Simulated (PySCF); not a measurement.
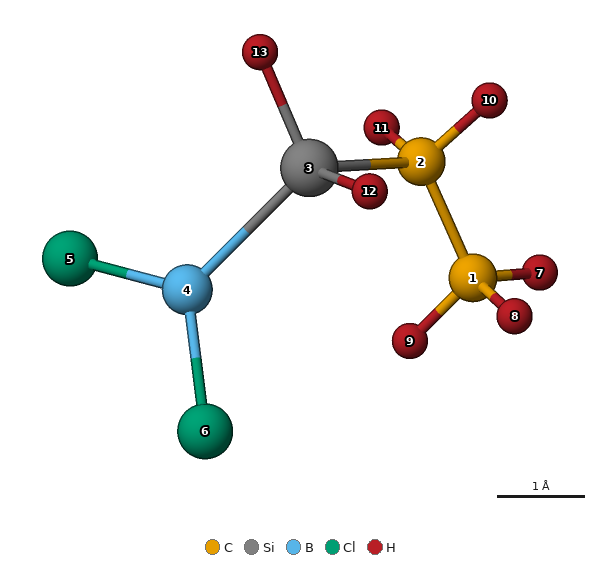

Fig. 1: The input geometry (ball-and-stick view, seen at a tilt; atoms are numbered from 1 in the order of the input).

# Geometry relaxation of C$_{2}$H$_{7}$BCl$_{2}$Si

The run: geometry relaxation of C$_{2}$H$_{7}$BCl$_{2}$Si. Method and program: PBE0-D3(BJ)/def2-SVP geometry optimisation, gas phase (PySCF 2.14.0).

It belongs to a series of runs on one base structure; here: H on Si replaced by C2H5.

Input:
```
{"job": {"xc": "PBE0", "basis": "def2-SVP", "d3": "d3bj", "grid": 1, "shake": 0.01, "kind": "geom"}, "charge": 0, "multiplicity": 1}
C     -1.447670     0.397760    -0.663420
C     -0.883870    -0.783310     0.061340
Si     0.696030    -0.353510     1.025080
B      2.054170     0.527850    -0.197780
Cl     3.114570    -0.402390    -1.162740
Cl     2.076170     2.240480    -0.402480
H     -2.379750     0.148810    -1.179980
H     -1.677510     1.231570     0.025710
H     -0.770970     0.813060    -1.388800
H     -1.626840    -1.182030     0.759740
H     -0.675820    -1.571410    -0.651010
H      0.334860     0.513140     2.166380
H      1.192450    -1.596900     1.597640
```

The first line tells a small driver script what to run in PySCF; the rest is the geometry in Å.

Launch command:
```bash
OMP_NUM_THREADS=1 python <driver script> task.json out
```

What the program printed:
```
step   0  E = -1314.24301004  max force = 0.017369
step   1  E = -1314.24735619  max force = 0.005466
step   2  E = -1314.24763277  max force = 0.001987
step   3  E = -1314.24767290  max force = 0.000464
step   4  E = -1314.24768107  max force = 0.000313
optimisation converged
```

Trajectory as extended XYZ (Å, eV, eV/Å), 5 frames, from step=0 to step=4:
```
13
Properties=species:S:1:pos:R:3:forces:R:3 step=0 energy=-35762.37387
C    -1.4477    0.3978   -0.6634   -0.8932   0.6745   0.4573
C    -0.8839   -0.7833    0.0613    0.3527   0.2805   0.3421
Si    0.6960   -0.3535    1.0251   -0.3424   0.0221  -0.3032
B     2.0542    0.5279   -0.1978   -0.7733  -0.1204   0.6213
Cl    3.1146   -0.4024   -1.1627    0.7048  -0.7114  -0.5984
Cl    2.0762    2.2405   -0.4025   -0.0287   0.7997  -0.0186
H    -2.3798    0.1488   -1.1800   -0.2133  -0.0116  -0.1742
H    -1.6775    1.2316    0.0257   -0.0477  -0.0924  -0.0223
H    -0.7710    0.8131   -1.3888    0.6153   0.2474  -0.7165
H    -1.6268   -1.1820    0.7597   -0.0541  -0.1607   0.2715
H    -0.6758   -1.5714   -0.6510    0.2700  -0.6240  -0.3472
H     0.3349    0.5131    2.1664   -0.0576   0.3635   0.2070
H     1.1925   -1.5969    1.5976    0.4673  -0.6671   0.2813
13
Properties=species:S:1:pos:R:3:forces:R:3 step=1 energy=-35762.49214
C    -0.8193    0.5685   -1.0845    0.1614   0.0328  -0.0978
C    -0.2367   -0.6539   -0.3824   -0.0095  -0.1749  -0.0141
Si    1.3393   -0.3309    0.6262   -0.0245   0.0920   0.0023
B     2.6796    0.5203   -0.6261    0.2714  -0.1723  -0.2174
Cl    3.7533   -0.4699   -1.6310   -0.2810   0.2607   0.2568
Cl    2.7194    2.2594   -0.8483    0.0253  -0.0790  -0.0141
H    -1.7470    0.3239   -1.6241   -0.0131  -0.0227   0.0068
H    -1.0539    1.3707   -0.3711   -0.0312   0.0646   0.0593
H    -0.1166    0.9954   -1.8225   -0.0615  -0.0505   0.0683
H    -0.9776   -1.0866    0.3125    0.0061  -0.0179  -0.0130
H    -0.0060   -1.4523   -1.1122   -0.0138   0.0588   0.0419
H     1.0192    0.6149    1.7464    0.0399  -0.0305  -0.0239
H     1.8859   -1.6015    1.2074   -0.0696   0.0389  -0.0552
13
Properties=species:S:1:pos:R:3:forces:R:3 step=2 energy=-35762.49966
C    -0.8206    0.5660   -1.0812    0.0110   0.0256  -0.0107
C    -0.2365   -0.6579   -0.3843   -0.0113  -0.0581   0.0296
Si    1.3354   -0.3192    0.6217   -0.0124   0.0534  -0.0105
B     2.6850    0.5254   -0.6248    0.0938  -0.1022  -0.0877
Cl    3.7392   -0.4733   -1.6181   -0.0898   0.0891   0.0859
Cl    2.7473    2.2607   -0.8535    0.0111   0.0044   0.0005
H    -1.7467    0.3165   -1.6221   -0.0084   0.0090  -0.0005
H    -1.0619    1.3665   -0.3637   -0.0057  -0.0082  -0.0026
H    -0.1199    0.9958   -1.8150   -0.0038  -0.0076   0.0057
H    -0.9749   -1.0982    0.3081    0.0055  -0.0071  -0.0058
H    -0.0003   -1.4507   -1.1153    0.0108   0.0165  -0.0025
H     1.0233    0.6206    1.7456    0.0040  -0.0017   0.0017
H     1.8703   -1.5942    1.1929   -0.0046  -0.0132  -0.0032
13
Properties=species:S:1:pos:R:3:forces:R:3 step=3 energy=-35762.50075
C    -0.8274    0.5642   -1.0795   -0.0129  -0.0028   0.0088
C    -0.2368   -0.6594   -0.3859   -0.0141   0.0045   0.0165
Si    1.3337   -0.3111    0.6188   -0.0062   0.0111  -0.0103
B     2.6913    0.5252   -0.6260    0.0041  -0.0239   0.0011
Cl    3.7378   -0.4774   -1.6105    0.0025  -0.0089  -0.0061
Cl    2.7728    2.2600   -0.8521   -0.0006   0.0222   0.0048
H    -1.7525    0.3135   -1.6221    0.0010   0.0020   0.0000
H    -1.0743    1.3602   -0.3590    0.0000  -0.0036  -0.0014
H    -0.1281    0.9996   -1.8105    0.0076   0.0035  -0.0057
H    -0.9721   -1.1073    0.3048    0.0033  -0.0056  -0.0030
H     0.0064   -1.4472   -1.1192    0.0117   0.0034  -0.0105
H     1.0242    0.6268    1.7447   -0.0029   0.0031  -0.0018
H     1.8649   -1.5893    1.1870    0.0065  -0.0050   0.0075
13
Properties=species:S:1:pos:R:3:forces:R:3 step=4 energy=-35762.50098
C    -0.8313    0.5640   -1.0780   -0.0076  -0.0028   0.0073
C    -0.2363   -0.6593   -0.3873   -0.0075   0.0085   0.0066
Si    1.3331   -0.3079    0.6177   -0.0021  -0.0022  -0.0032
B     2.6944    0.5240   -0.6262   -0.0111   0.0003   0.0114
Cl    3.7369   -0.4831   -1.6092    0.0121  -0.0129  -0.0161
Cl    2.7832    2.2593   -0.8506    0.0011   0.0056   0.0034
H    -1.7548    0.3116   -1.6225    0.0018  -0.0002  -0.0007
H    -1.0823    1.3566   -0.3553    0.0006  -0.0016  -0.0009
H    -0.1325    1.0043   -1.8069    0.0031   0.0030  -0.0019
H    -0.9700   -1.1124    0.3015    0.0030  -0.0066  -0.0021
H     0.0118   -1.4435   -1.1230    0.0058   0.0032  -0.0076
H     1.0229    0.6304    1.7431   -0.0024   0.0044  -0.0032
H     1.8646   -1.5861    1.1871    0.0032   0.0010   0.0070
```

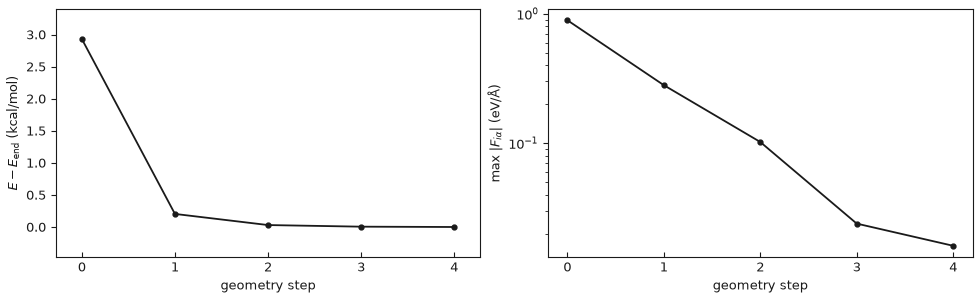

Fig. 2: Progress of the relaxation, step by step (steps are counted from 0).

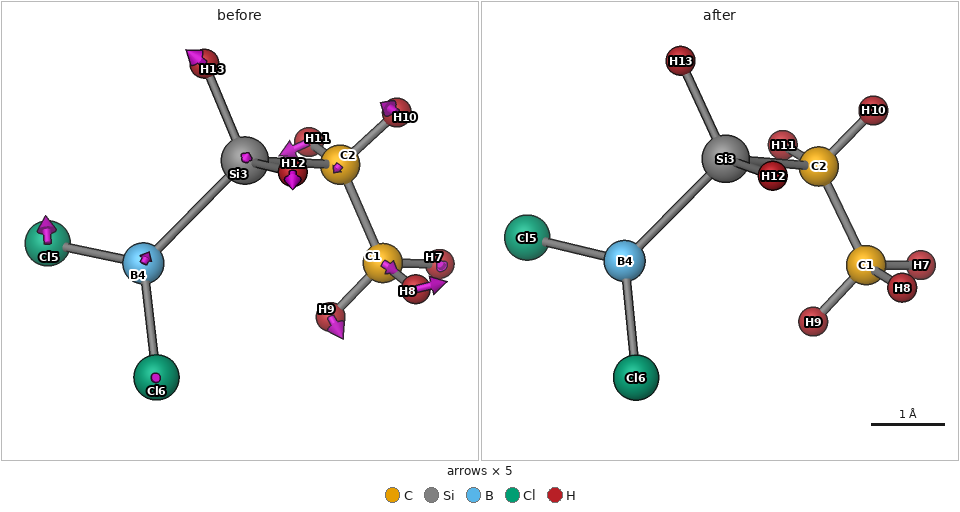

Fig. 3: Before (left) and after (right) the relaxation, at one scale (ball-and-stick view, seen at a tilt). The pink arrows give the displacements, magnified 5 times. The largest move after the best rigid fit is that of H11, 0.094 Å. Largest moves by element: H 0.094 Å, Cl 0.088 Å, C 0.055 Å, B 0.040 Å, Si 0.033 Å. Distances before and after: B4–Cl5 1.709 → 1.751 Å, Si3–H13 1.456 → 1.497 Å, C1–C2 1.496 → 1.526 Å, B4–Cl6 1.725 → 1.752 Å. Among the angles that change: C2–Si3–H13 106.8° → 109.7°, C2–Si3–B4 110.4° → 107.9°, H12–Si3–H13 106.3° → 108.8°. After 4 geometry steps the energy has fallen by 2.93 kcal/mol. The largest force component goes from 0.89 to 0.016 eV/Å. (Atoms are counted from 1 in the order of the input.)

Results in brief:

| quantity | value |
| --- | --- |
| outcome | converged |
| total energy | −1314.247681 hartree |
| dipole moment | 1.04 D |
| point group | C1 |
| hardware | 1 CPU thread, shared host |
| wall time | 39 s |
| peak memory | 0.56 GiB |

Hardware used: one thread of Arm Neoverse V1. The machine was shared with other jobs.
